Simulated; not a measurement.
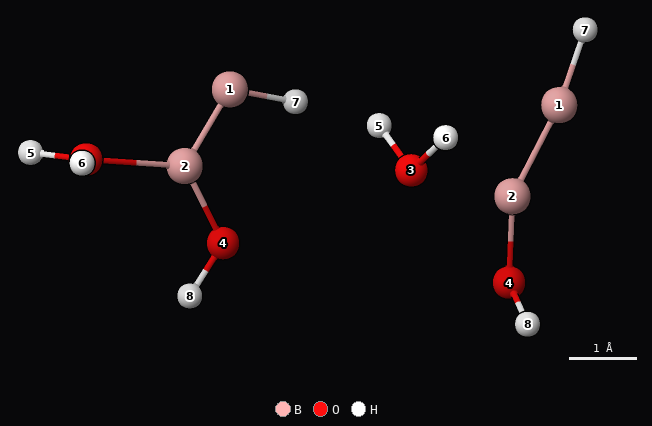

Two geometries of B2H4O2, drawn at one scale. One is the start of a relaxation, the other its converged end. The picture is a ball-and-stick view, seen at a tilt.

The calculation used RKS PBE-D4/def2-SVP. Settings: force threshold 0.03 eV/Å; at most 250 steps.

Which geometry has the lower energy?

Answer. The right one is the relaxed one. It is one of the separated reactants of a reaction. After 17 accepted moves (18 points after the start) the energy has fallen by 70.6 kcal/mol. The largest force component goes from 6.9 to 0.0079 eV/Å. The line search rejected the trial step at point 10 of the run. H7 moves most after the best rigid fit: 1.35 Å. Largest moves by element: H 1.35 Å, O 0.87 Å, B 0.53 Å. Some distances before and after: B1–B2 1.362 → 1.547 Å, B2–O3 1.695 → 1.877 Å, B1–H7 1.150 → 1.202 Å, O4–H8 0.958 → 0.975 Å. Among the angles between lasting bonds that change: B2–B1–H7 112.2° → 170.7°, B1–B2–O4 116.8° → 152.0°, H5–O3–H6 116.0° → 106.1°. Groups turn about B2–O4 by about 85°.

Timing: the run behind this (8 atoms in its input) took 24 s of wall time on 2 threads of Arm Neoverse V1. Launch command: `dft run in.yaml --threads 2 --pin off --events-out ev --progress --plain --max-ram 4352MiB`. The host was shared with other jobs. The program was a development build.
